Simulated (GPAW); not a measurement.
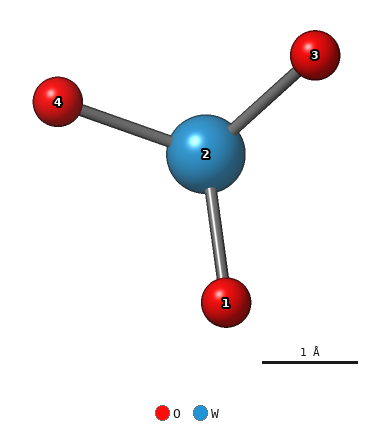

Figure 1. The structure (ball-and-stick view, seen on its broad side; atoms are numbered from 1 in the order of the input). Sticks mark near contacts. Bond lengths as drawn: O–W 1.72 Å.

**Property calculation, with input and output: WO3**

System: WO3, SMILES [O]=[W](=[O])=[O].
Method: PBE/real-space grid, RKS, scalar-relativistic datasets (GPAW 26.7.0).

The geometry comes from this level: PBE0-D4/def2-TZVP.

Input file (calc.py)
```python
import numpy as np
from ase import Atoms
from ase.units import Debye
from gpaw import GPAW

# Structure
mol = Atoms(['O', 'W', 'O', 'O'],
    positions=[[ -0.237500,   0.265200,   1.555000],
               [ -0.366400,  -0.283700,  -0.065200],
               [  1.071700,  -1.143300,  -0.433900],
               [ -0.412200,   1.101500,  -1.076300]])
mol.center(vacuum=4.5)

# GPAW settings
calc = GPAW(mode='fd',
            maxiter=150,
            xc='PBE',
            occupations={'name': 'fermi-dirac', 'width': 0.01},
            h=0.18,
            txt='-')
mol.calc = calc

energy = mol.get_potential_energy()
print(f'Energy: {energy:.5f} eV')
forces = mol.get_forces()
print('Forces (eV/Ang)')
for symbol, f in zip(mol.symbols, forces):
    print(f'{symbol:2} {f[0]:9.4f} {f[1]:9.4f} {f[2]:9.4f}')
dipole = mol.get_dipole_moment() / Debye
print(f'Dipole = {np.linalg.norm(dipole):.3f} D')
homo, lumo = calc.get_homo_lumo()
print(f'HOMO: {homo:.3f} eV')
print(f'LUMO: {lumo:.3f} eV')
print(f'Gap = {lumo - homo:.3f} eV')
```

Run on 1 thread of Arm Neoverse V1, 24 GiB of memory available, shared host.

Launched with:
```bash
OMP_NUM_THREADS=1 python calc.py
```

The program's output
```
__  _  _
 | _ |_)|_||  |
 |__||  | ||/\| - 26.7.0

units:  Angstrom and eV
cores:  1
OpenMP: False

Versions:
  Python: 3.12.14
  ASE:    3.29.0
  Numpy:  2.5.5
  Scipy:  1.18.1
  Libxc:  7.0.0

        _gpaw.cpython-312-aarch64-linux-gnu.so

Input parameters:
  mode=FD(),
  h=0.18,
  maxiter=150,
  occupations=Occupations(name='fermi-dirac', width=0.01),
  xc=XC(name='PBE')

Diagonalizing LCAO Hamiltonian
Converting LCAO to fd mode
        .-------------------------.
       /|                         |
      / |                         |
     /  |                         |
    /   |                         |
   /    |                         |
  /     |                         |
 *      |                         |
 |      |                         |
 |      |       O                 |
 |      |                         |
 |      |       W                 |
 |      |          O              |
 |      |                         |
 |      .-------------------------.
 |     /                         /
 |    /                         /
 |   /                         /
 |  /                         /
 | /                         /
 |/                         /
 *-------------------------*

Atoms  # Å, Bohr magnetons
|   | symbol |        x |        y |        z |    initial magnetic moments |
|---|--------|----------|----------|----------|-----------------------------|
| 0 |      O | 4.674700 | 5.908500 | 7.131300 | ( 0.0000,  0.0000,  0.0000) |
| 1 |      W | 4.545800 | 5.359600 | 5.511100 | ( 0.0000,  0.0000,  0.0000) |
| 2 |      O | 5.983900 | 4.500000 | 5.142400 | ( 0.0000,  0.0000,  0.0000) |
| 3 |      O | 4.500000 | 6.744800 | 4.500000 | ( 0.0000,  0.0000,  0.0000) |

Unit cell  # Å
| periodic |         x |         y |         z |   lengths |    angles |
|----------|-----------|-----------|-----------|-----------|-----------|
|       no | 10.483900 |  0.000000 |  0.000000 | 10.483900 | 90.000000 |
|       no |  0.000000 | 11.244800 |  0.000000 | 11.244800 | 90.000000 |
|       no |  0.000000 |  0.000000 | 11.631300 | 11.631300 | 90.000000 |

Number of symmetries: 1
Symmetry operations  # r_c * U_cc + t_c -> r_c
|   | kind |            matrix            |
|---|------|------------------------------|
| 0 |  E   |  1, 0, 0,  0, 1, 0,  0, 0, 1 |

BZ-sampling:
  Number of BZ points: 1
  Number of IBZ points: 1

  Monkhorst-Pack size: [1, 1, 1]
  Monkhorst-Pack shift: [0, 0, 0]

K-points  # in reciprocal-cell coordinates
|   |                                coordinates |     weight |
|---|--------------------------------------------|------------|
| 0 | (  0.00000000,   0.00000000,   0.00000000) | 1.00000000 |

Uniform wave function grid shape: (np.int64(59), np.int64(63), np.int64(63))
Spin-components: 1 (collinear spins)
Bands:           24
Projectors:      21
Spin-degeneracy: 2
Datatype:        float64

  Storage: CPU
  Wave functions: 44_960_832 bytes (44_960_832 per core)

Parallelization:
  kpt:    1
  domain: 1
  band:   1

Density:
  Valence electrons: 32.0
  Components: 1
  Grid points: [60 64 64]
  Charge: 0.0  # |e|

Potential:
  Grid points: [60 64 64]

species:
  O:
    name:    Oxygen
    Z:       8.0
    valence: 6
    core:    2
    charge:  0.0  # [|e|]
    file:    O.PBE.gz
    compensation charges:
      type: gauss
      rc: 0.21  # [Å]
      lmax: 2
    cutoffs:
      filter: 1.17  # [Å]
      core: 0.83  # [Å]
    projectors
    | kind |    occ | energy [eV] | rcut [Å] |
    |------|--------|-------------|----------|
    |   2s |  2.000 |     -23.961 |    0.688 |
    |   2p |  4.000 |      -9.029 |    0.598 |
    |    s |        |       3.251 |    0.688 |
    |    p |        |      18.182 |    0.598 |
    |    d |        |       0.000 |    0.619 |

    Using partial waves for O as LCAO basis

  W:
    name:    Tungsten
    Z:       74.0
    valence: 14
    core:    60
    charge:  0.0  # [|e|]
    file:    W.PBE.gz
    compensation charges:
      type: gauss
      rc: 0.40  # [Å]
      lmax: 2
    cutoffs:
      filter: 2.36  # [Å]
      core: 3.02  # [Å]
    projectors
    | kind |    occ | energy [eV] | rcut [Å] |
    |------|--------|-------------|----------|
    |   5s |  2.000 |     -78.830 |    1.344 |
    |   6s |  2.000 |      -5.697 |    1.344 |
    |   5p |  6.000 |     -43.233 |    1.355 |
    |   6p |  0.000 |      -1.367 |    1.355 |
    |   5d |  4.000 |      -4.494 |    1.228 |
    |    d |        |      22.717 |    1.228 |

    Using partial waves for W as LCAO basis

Reference energy: -444894.228558  # eV

eigensolver:
  PPCG
  Converge bands: occupied
  niter=2

density mixing:
  MSR1-Mixer
  Pratt-step length: 0.05
  Maximum mixing coefficient: 0.75
  Old densities: 10
  SVD Regularization: 0.005
  Good broyden scale: 1.0
  Trust region scale: 1.0
  Backstep threshold: 4.0
  History deletion threshold: 6.0
  Fourier metric: weight=20.0, sigma=0.015

occupation numbers:
  Fermi-Dirac:
    width: 0.0100  # eV

FastPoissonSolver using
    Stencil: 6*3+1=19 point O(h^6) finite-difference Laplacian
    FFT axes: []
    FST axes: [np.int64(0), np.int64(1), np.int64(2)]

xc functional:
  name: PBE with 2 nearest neighbor stencil
interpolation: tri-quintic # 5. degree polynomial

Initialization done in: 1.764 s

convergence criteria:
- Maximum [total energy] change in last 3 cyles: 0.0005 eV / valence electron
- Maximum integral of absolute [dens]ity change: 0.0001 electrons / valence electron
- Maximum integral of absolute [eigenst]ate change: 4e-08 eV^2 / valence electron
maximum number of iterations: 150

SCF iterations
|iter     |     time |      energy | eigst |  dens |
|---------|----------|-------------|-------|-------|
|iter:   1| 00:00:03 |  -40.206392 | +0.77 |       |
|iter:   2| 00:00:05 |  -37.279571 | -0.19 | -0.70 |
|iter:   3| 00:00:06 |  -32.179064 | +0.25 | -0.78 |
|iter:   4| 00:00:08 |  -31.875762 | -0.47 | -1.26 |
|iter:   5| 00:00:10 |  -31.789246 | -1.02 | -1.45 |
|iter:   6| 00:00:12 |  -31.781111 | -1.44 | -1.96 |
|iter:   7| 00:00:13 |  -31.774930c| -2.26 | -2.25 |
|iter:   8| 00:00:15 |  -31.774805c| -2.92 | -2.61 |
|iter:   9| 00:00:17 |  -31.774715c| -3.98 | -3.04 |
|iter:  10| 00:00:19 |  -31.774710c| -4.66 | -3.58 |
|iter:  11| 00:00:21 |  -31.774708c| -5.51 | -3.81 |
|iter:  12| 00:00:22 |  -31.774708c| -6.21 | -4.15c|
|iter:  13| 00:00:24 |  -31.774708c| -7.43c| -5.09c|

Converged in 13 steps
SCF loop duration: 22.759 s (1.751 s/step)
Energy contributions relative to reference atoms: (reference = -444894.228558)

Energy contributions:
  Kinetic:          38.589631
  Coulomb:         -45.952826
  Zero:              1.477624
  External:          0.000000
  Xc:              -25.889137
  Entropy:          -0.000000
  Spinorbit:         0.000000
  ----------------------------
  Free energy:     -31.774708
  Extrapolated:    -31.774708

dipole moment: (-0.911128, -0.639526, -0.142400)  # |e|*Ang

Fermi level: -6.960
Eigenvalues  # (at kpt = [0.000, 0.000, 0.000])
| band index |      eig [eV] | occ [0-2] |
|------------|---------------|-----------|
|          0 |       -80.446 |     2.000 |
|        ... |               |           |
|          8 |       -10.432 |     2.000 |
|          9 |        -9.981 |     2.000 |
|         10 |        -9.980 |     2.000 |
|         11 |        -9.941 |     2.000 |
|         12 |        -8.652 |     2.000 |
|         13 |        -7.702 |     2.000 |
|         14 |        -7.700 |     2.000 |
|         15 |        -7.334 |     2.000 |
|         16 |        -5.580 |     0.000 |
|         17 |        -2.857 |     0.000 |
|         18 |        -2.854 |     0.000 |
|         19 |        -0.930 |     0.000 |
|         20 |        -0.375 |     0.000 |
|         21 |        -0.344 |     0.000 |
|         22 |         0.618 |     0.000 |
|         23 |         0.954 |     0.000 |

Gap: 1.754 eV
Transition (v -> c):
  (s=0, k=0, n=15, [0.00, 0.00, 0.00]) -> (s=0, k=0, n=16, [0.00, 0.00, 0.00])
No difference between direct/indirect transitions
vacuum-level: 0.000  # V
Energy: -31.77471 eV

Forces  # eV/Ang
|        x |        y |        z |
|----------|----------|----------|
|  0.20726 |  0.32931 |  0.65185 |  # O    0
| -1.06970 | -0.72803 | -0.17472 |  # W    1
|  0.70735 | -0.21845 | -0.10771 |  # O    2
|  0.14069 |  0.63591 | -0.37340 |  # O    3

Force computation time: 0.143  # s
Forces (eV/Ang)
O     0.2073    0.3293    0.6519
W    -1.0697   -0.7280   -0.1747
O     0.7074   -0.2185   -0.1077
O     0.1407    0.6359   -0.3734
Dipole = 5.390 D
HOMO: -7.334 eV
LUMO: -5.580 eV
Gap = 1.754 eV
```

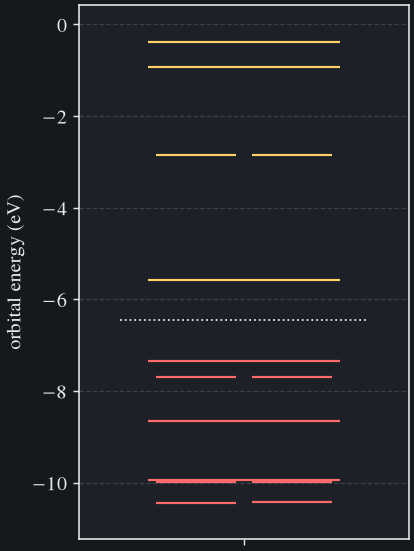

Figure 2. Orbital energies near the frontier; the dotted line parts filled from empty levels, and levels within 0.02 eV of each other stand side by side. Highest filled −7.33 eV, lowest empty −5.58 eV, 1.75 eV apart.

Key numbers

```json
{"quantity": "outcome", "value": "converged"}
{"quantity": "energy relative to the program's reference atoms", "value": "−31.7747 eV"}
{"quantity": "largest force", "value": "1.306 eV/Å"}
{"quantity": "HOMO", "value": "−7.33 eV"}
{"quantity": "LUMO", "value": "−5.58 eV"}
{"quantity": "dipole moment", "value": "5.39 D"}
{"quantity": "wall time", "value": "25 s"}
{"quantity": "peak memory", "value": "0.82 GiB"}
```
